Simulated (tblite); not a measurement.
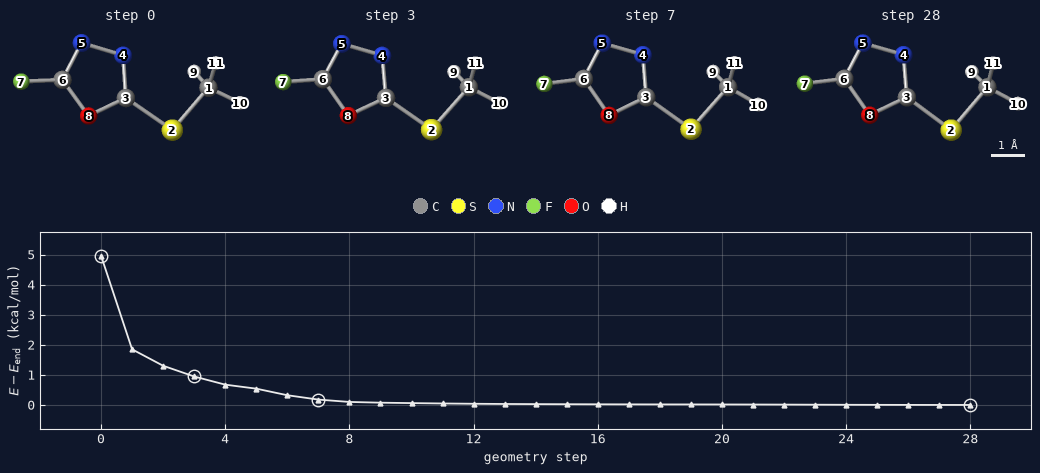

Frames of a relaxation of C₃H₃FN₂OS, marked on the history of the run. The picture is a ball-and-stick view, seen at a tilt.

Computed with GFN2-xTB geometry optimisation, gas phase in tblite 0.8.0. 

### What happens along the run?

The energy falls by 4.96 kcal/mol in 28 geometry steps. F7 moves most after the best rigid fit: 0.13 Å. Largest moves by element: F 0.13 Å, H 0.08 Å, C 0.07 Å, O 0.05 Å, N 0.04 Å, S 0.04 Å. Some distances before and after: C6–F7 1.348 → 1.302 Å, S2–C3 1.757 → 1.714 Å, N5–C6 1.322 → 1.279 Å, N4–N5 1.384 → 1.352 Å. Among the angles between lasting bonds that change: F7–C6–O8 123.1° → 118.0°, N5–C6–F7 123.4° → 127.9°, H10–C1–H11 107.2° → 111.0°. Cost: 0.12 s on 1 thread of Arm Neoverse V2 (shared host). From step 0 to 3: F7 moves most (0.06 Å), energy −4.02 kcal/mol. From step 3 to 7: F7 moves most (0.07 Å), energy −0.77 kcal/mol. From step 7 to 28: H atoms move most (0.05 Å), energy −0.18 kcal/mol.
